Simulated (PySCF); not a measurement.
Input file:

```
{"job": {"kind": "uv", "xc": "CAM-B3LYP", "basis": "def2-SVPD", "dynamic": true, "nstates": 6, "ntriplets": 0}, "charge": 0, "multiplicity": 1}
C     -2.223947    -1.427128    -0.597207
N     -1.481455    -0.201166    -0.693383
C     -2.201007     1.012047    -0.986717
C     -0.130490    -0.190614    -0.467905
C      0.575274    -1.383910    -0.169439
C      1.941107    -1.307920     0.049498
C      2.594209    -0.076258    -0.027350
C      1.811653     1.034227    -0.329112
N      0.503133     0.987193    -0.541092
H     -3.287007    -1.215102    -0.768251
H     -1.906176    -2.172257    -1.349194
H     -2.133023    -1.895216     0.399784
H     -2.942995     1.241255    -0.200884
H     -1.479908     1.835173    -1.040710
H     -2.732680     0.935861    -1.951141
H      0.066831    -2.345339    -0.113363
H      2.500089    -2.218505     0.281358
H      3.667797     0.019709     0.139972
H      2.271874     2.027258    -0.403376
```

Command:

```sh
OMP_NUM_THREADS=1 python probes_run.py task.json out
```

Geometry: PBE0-D3(BJ)/def2-SVP.

The calculation used PySCF 2.14.0, CAM-B3LYP/def2-SVPD, SCF density, gas phase.

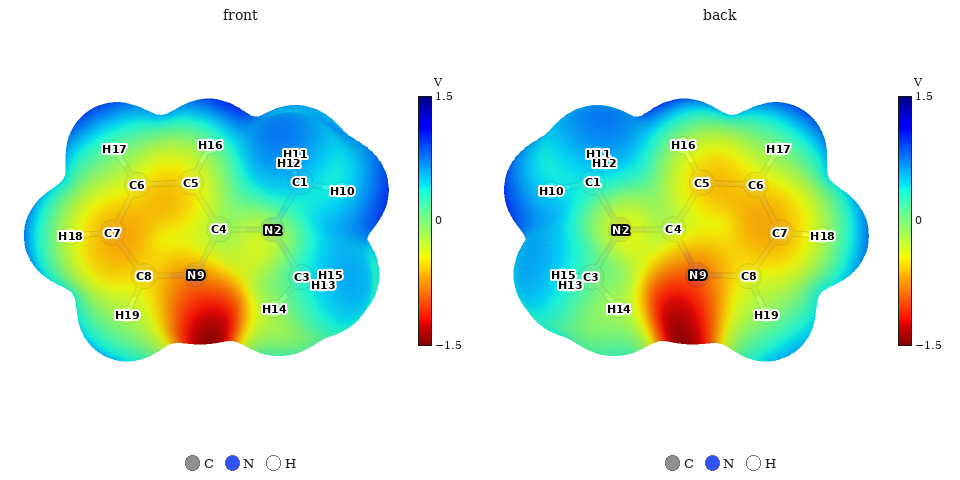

C₇H₁₀N₂ (SMILES CN(C)c1ccccn1). The electrostatic potential painted on the density surface at 0.002 e/bohr³, seen from the front and from behind; red is negative and blue positive.

Question: Describe the electrostatic potential map.

Answer: The most negative region (about −1.4 V) lies over N9, the most positive (about +1.0 V) over H10 and H16. N9 is a likely acceptor of a hydrogen bond.

Question: What dipole moment does the calculation give?

Answer: Its dipole moment is 1.86 D.

Time and hardware: the TDDFT CAM-B3LYP/def2-SVPD run behind this (19 atoms in its input) needed 92 s of wall time on one thread of Intel Xeon at 2.6 GHz, with a peak memory of 1.3 GiB. The host was shared with other jobs, which can slow a run.
